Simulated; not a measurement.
# Geometry relaxation, with input and output: InH₄ClO₂ (part 1 of 2)

System: InH₄ClO₂.
Method: RHF/def2-SVP.

The input holds or restrains some coordinates. It belongs to a series of runs on one base structure; here: pulled along the bonds that form and break, towards end B. Figures and captions count atoms from 1; the log counts them from 0 in places.

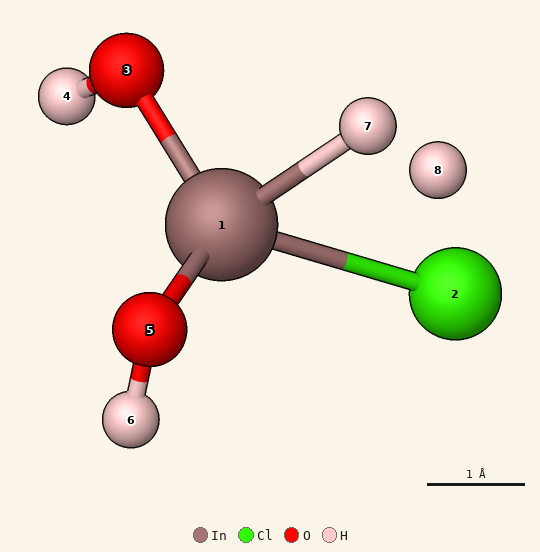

The starting structure (ball-and-stick view, seen at a tilt; atoms are numbered from 1 in the order of the input). Sticks mark near contacts. Bond lengths as drawn: Cl–In 2.79 Å, H–In 2.07 Å, H–O 1.01 Å and In–O 1.99 Å.

### Input file
```yaml
crystal:
  periodic: [false, false, false]
  atoms:
    - { symbol: In, position_ang: [0.0, 0.0, 0.0] }
    - { symbol: Cl, position_ang: [0.0, 0.0, 2.79] }
    - { symbol: O, position_ang: [1.7233, 0.0, -0.995] }
    - { symbol: H, position_ang: [2.0232, -0.9519, -1.1499] }
    - { symbol: O, position_ang: [-1.7233, 0.0, -0.995] }
    - { symbol: H, position_ang: [-2.233, -0.8467, -0.7865] }
    - { symbol: H, position_ang: [0.0928, 1.9622, 0.6527] }
    - { symbol: H, position_ang: [0.0775, 1.6395, 1.6684] }
basis:
  gaussian: { orbitals: def2-SVP }
hamiltonian:
  xc: hf
relax:
  f_tol: 0.15
  max_steps: 25
  restrain:
    - { distance: [0, 6], at: 1.77, k: 30.0 }
    - { distance: [7, 1], at: 1.37, k: 30.0 }
    - { distance: [0, 1], at: 3.64, k: 30.0 }
    - { distance: [7, 6], at: 1.86, k: 30.0 }
output:
  orbitals: {}
```

Hardware: 1 thread of Arm Neoverse V2, 24 GiB of memory available, shared host.

Launch command:
```bash
dft run input.yaml --threads 1 --pin off --max-ram 2048MiB --backend cpu --events-out ev --progress --plain --runs-dir out
```

### Log
```
The last accepted step is kept in [file] (removed where the run ends without a failure and the disk answers)
Engine: dft, aarch64-unknown-linux-gnu
Functional definition: HF
  exchange = exact_x
  correlation = 0
1037 factors; integrals over basis functions are off by at most 3.3e-4 eV
mean field evaluation 1: about -21775.4487 eV, gradient 5.1e1 eV
mean field evaluation 2: about -21775.5478 eV, gradient 5.1e1 eV
mean field evaluation 4: about -21780.9954 eV, gradient 3.0e0 eV
mean field evaluation 8: about -21781.0506 eV, gradient 1.1e-1 eV
mean field -21781.05081517 eV, -800.4388537309 hartree, gradient 3.2e-5 eV, S^2 0.000000; 0 other end points of the search recorded, 0 dependent functions left out
the calculation of the forces begins
reference -21781.05081517 eV, -800.4388537309 hartree; 29, 29 occupied and 63, 63 virtual orbitals, 1037 factors
relax step   1: F+E_penalty+E_count = -21781.05081517 eV  Δ(F+E_penalty+E_count) = +0.000e0 eV  max|allowed force component| = 3.715e0 eV/Å  E_restraint = 27.37571911 eV  max|allowed force component, restraints' pulls added| = 2.945e1 eV/Å  Δτ_max = 0.0000 Å  (37 SCF iters, accepted)
  distance In 0 - H 6 = 2.0700 Å
  distance H 7 - Cl 1 = 1.9880 Å
  distance In 0 - Cl 1 = 2.7900 Å
  distance H 7 - H 6 = 1.0658 Å
these checks for a lower state are left out or cut short: starts, cluster_reference, orbital_swaps, neighbouring_geometries, increment
1037 factors; integrals over basis functions are off by at most 6.3e-4 eV
mean field evaluation 16: about -21780.3829 eV, gradient 8.2e-1 eV
mean field -21780.38457126 eV, -800.4143697188 hartree, gradient 9.1e-6 eV, S^2 0.000000; 0 other end points of the search recorded, 0 dependent functions left out
the calculation of the forces begins
reference -21780.38457126 eV, -800.4143697188 hartree; 29, 29 occupied and 63, 63 virtual orbitals, 1037 factors
relax step   2: F+E_penalty+E_count = -21780.38457126 eV  Δ(F+E_penalty+E_count) = +6.662e-1 eV  max|allowed force component| = 2.672e0 eV/Å  E_restraint = 13.20317243 eV  max|allowed force component, restraints' pulls added| = 2.114e1 eV/Å  Δτ_max = 0.1949 Å  (44 SCF iters, accepted)
  distance In 0 - H 6 = 1.9946 Å
  distance H 7 - Cl 1 = 1.7831 Å
  distance In 0 - Cl 1 = 3.0106 Å
  distance H 7 - H 6 = 1.3473 Å
these checks for a lower state are left out or cut short: starts, cluster_reference, orbital_swaps, neighbouring_geometries, increment
1039 factors; integrals over basis functions are off by at most 3.1e-4 eV
mean field -21780.92625607 eV, -800.4342762685 hartree, gradient 7.6e-5 eV, S^2 0.000000; 0 other end points of the search recorded, 0 dependent functions left out
the calculation of the forces begins
reference -21780.92625607 eV, -800.4342762685 hartree; 29, 29 occupied and 63, 63 virtual orbitals, 1039 factors
relax step   3: F+E_penalty+E_count = -21780.92625607 eV  Δ(F+E_penalty+E_count) = -5.417e-1 eV  max|allowed force component| = 3.144e0 eV/Å  E_restraint = 4.52255806 eV  max|allowed force component, restraints' pulls added| = 1.259e1 eV/Å  Δτ_max = 0.1950 Å  (30 SCF iters, accepted)
  distance In 0 - H 6 = 1.9034 Å
  distance H 7 - Cl 1 = 1.5724 Å
  distance In 0 - Cl 1 = 3.2106 Å
  distance H 7 - H 6 = 1.6183 Å
these checks for a lower state are left out or cut short: starts, cluster_reference, orbital_swaps, neighbouring_geometries, increment
1039 factors; integrals over basis functions are off by at most 6.5e-4 eV
mean field evaluation 32: about -21781.9628 eV, gradient 2.9e-3 eV
mean field -21781.96277876 eV, -800.4723677748 hartree, gradient 7.4e-6 eV, S^2 0.000000; 0 other end points of the search recorded, 0 dependent functions left out
the calculation of the forces begins
reference -21781.96277876 eV, -800.4723677748 hartree; 29, 29 occupied and 63, 63 virtual orbitals, 1039 factors
relax step   4: F+E_penalty+E_count = -21781.96277876 eV  Δ(F+E_penalty+E_count) = -1.037e0 eV  max|allowed force component| = 2.534e0 eV/Å  E_restraint = 0.56836245 eV  max|allowed force component, restraints' pulls added| = 4.618e0 eV/Å  Δτ_max = 0.1928 Å  (37 SCF iters, accepted)
  distance In 0 - H 6 = 1.7945 Å
  distance H 7 - Cl 1 = 1.3691 Å
  distance In 0 - Cl 1 = 3.4475 Å
  distance H 7 - H 6 = 1.8447 Å
these checks for a lower state are left out or cut short: starts, cluster_reference, orbital_swaps, neighbouring_geometries, increment
1039 factors; integrals over basis functions are off by at most 7.6e-4 eV
mean field -21782.37841607 eV, -800.4876421642 hartree, gradient 7.5e-6 eV, S^2 0.000000; 0 other end points of the search recorded, 0 dependent functions left out
the calculation of the forces begins
reference -21782.37841607 eV, -800.4876421642 hartree; 29, 29 occupied and 63, 63 virtual orbitals, 1039 factors
relax step   5: F+E_penalty+E_count = -21782.37841607 eV  Δ(F+E_penalty+E_count) = -4.156e-1 eV  max|allowed force component| = 1.192e0 eV/Å  E_restraint = 0.04068135 eV  max|allowed force component, restraints' pulls added| = 1.018e0 eV/Å  Δτ_max = 0.1944 Å  (37 SCF iters, accepted)
  distance In 0 - H 6 = 1.7697 Å
  distance H 7 - Cl 1 = 1.3254 Å
  distance In 0 - Cl 1 = 3.6160 Å
  distance H 7 - H 6 = 1.8721 Å
these checks for a lower state are left out or cut short: starts, cluster_reference, orbital_swaps, neighbouring_geometries, increment
1039 factors; integrals over basis functions are off by at most 7.8e-4 eV
mean field -21782.47483521 eV, -800.4911855023 hartree, gradient 7.4e-6 eV, S^2 0.000000; 0 other end points of the search recorded, 0 dependent functions left out
the calculation of the forces begins
reference -21782.47483521 eV, -800.4911855023 hartree; 29, 29 occupied and 63, 63 virtual orbitals, 1039 factors
relax step   6: F+E_penalty+E_count = -21782.47483521 eV  Δ(F+E_penalty+E_count) = -9.642e-2 eV  max|allowed force component| = 1.206e0 eV/Å  E_restraint = 0.03482045 eV  max|allowed force component, restraints' pulls added| = 3.473e-1 eV/Å  Δτ_max = 0.2000 Å  (37 SCF iters, accepted)
  distance In 0 - H 6 = 1.7586 Å
  distance H 7 - Cl 1 = 1.3271 Å
  distance In 0 - Cl 1 = 3.6268 Å
  distance H 7 - H 6 = 1.8734 Å
these checks for a lower state are left out or cut short: starts, cluster_reference, orbital_swaps, neighbouring_geometries, increment
1039 factors; integrals over basis functions are off by at most 7.8e-4 eV
mean field evaluation 64: about -21782.5634 eV, gradient 7.0e-6 eV
mean field -21782.56337700 eV, -800.4944393531 hartree, gradient 7.0e-6 eV, S^2 0.000000; 0 other end points of the search recorded, 0 dependent functions left out
the calculation of the forces begins
reference -21782.56337700 eV, -800.4944393531 hartree; 29, 29 occupied and 63, 63 virtual orbitals, 1039 factors
relax step   7: F+E_penalty+E_count = -21782.56337700 eV  Δ(F+E_penalty+E_count) = -8.854e-2 eV  max|allowed force component| = 1.228e0 eV/Å  E_restraint = 0.03567920 eV  max|allowed force component, restraints' pulls added| = 2.770e-1 eV/Å  Δτ_max = 0.2000 Å  (36 SCF iters, accepted)
  distance In 0 - H 6 = 1.7523 Å
  distance H 7 - Cl 1 = 1.3273 Å
  distance In 0 - Cl 1 = 3.6324 Å
  distance H 7 - H 6 = 1.8734 Å
these checks for a lower state are left out or cut short: starts, cluster_reference, orbital_swaps, neighbouring_geometries, increment
1039 factors; integrals over basis functions are off by at most 7.8e-4 eV
mean field -21782.59914626 eV, -800.4957538490 hartree, gradient 6.5e-6 eV, S^2 0.000000; 0 other end points of the search recorded, 0 dependent functions left out
the calculation of the forces begins
reference -21782.59914626 eV, -800.4957538490 hartree; 29, 29 occupied and 63, 63 virtual orbitals, 1039 factors
relax step   8: F+E_penalty+E_count = -21782.59914626 eV  Δ(F+E_penalty+E_count) = -3.577e-2 eV  max|allowed force component| = 1.200e0 eV/Å  E_restraint = 0.03710849 eV  max|allowed force component, restraints' pulls added| = 1.549e-1 eV/Å  Δτ_max = 0.2000 Å  (36 SCF iters, accepted)
  distance In 0 - H 6 = 1.7528 Å
  distance H 7 - Cl 1 = 1.3248 Å
  distance In 0 - Cl 1 = 3.6373 Å
  distance H 7 - H 6 = 1.8715 Å
these checks for a lower state are left out or cut short: starts, cluster_reference, orbital_swaps, neighbouring_geometries, increment
1039 factors; integrals over basis functions are off by at most 7.7e-4 eV
mean field -21782.61290757 eV, -800.4962595678 hartree, gradient 2.8e-5 eV, S^2 0.000000; 0 other end points of the search recorded, 0 dependent functions left out
the calculation of the forces begins
reference -21782.61290757 eV, -800.4962595678 hartree; 29, 29 occupied and 63, 63 virtual orbitals, 1039 factors
relax step   9: F+E_penalty+E_count = -21782.61290757 eV  Δ(F+E_penalty+E_count) = -1.376e-2 eV  max|allowed force component| = 1.192e0 eV/Å  E_restraint = 0.03800834 eV  max|allowed force component, restraints' pulls added| = 1.775e-2 eV/Å  Δτ_max = 0.1535 Å  (31 SCF iters, accepted)
```

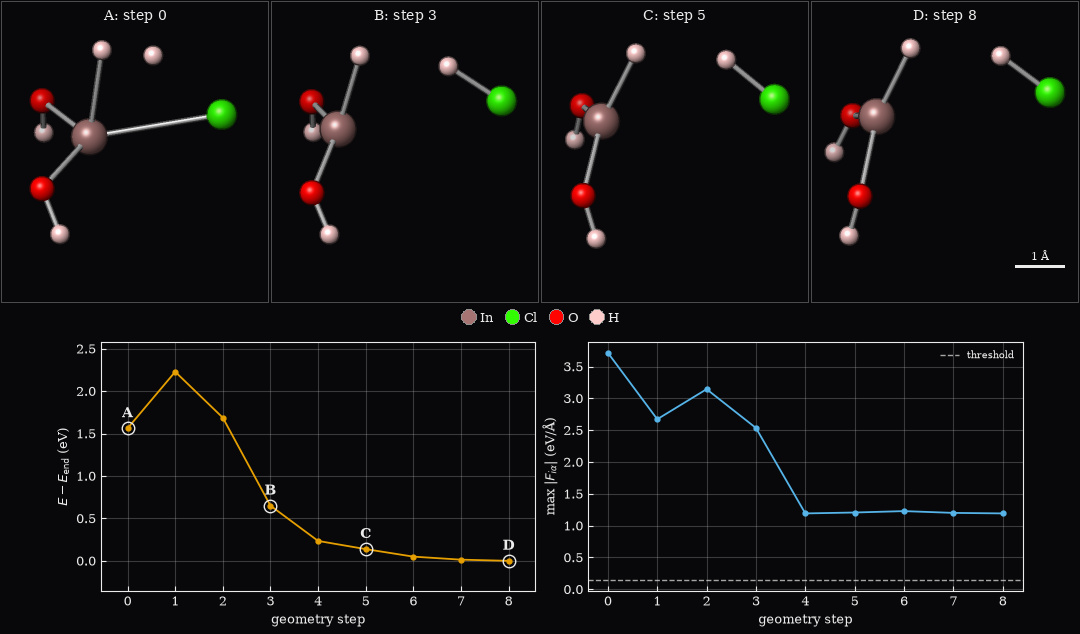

Frames of the restrained relaxation (ball-and-stick view, seen at a tilt) above the curves, on which the letters mark them (the first geometry is step 0 here and step 1 in the log).

Cost: the run behind this (8 atoms in its input) needed 22 s (wall time) on one thread of Arm Neoverse V2. The machine was shared, so the time is rough. The program was a development build.
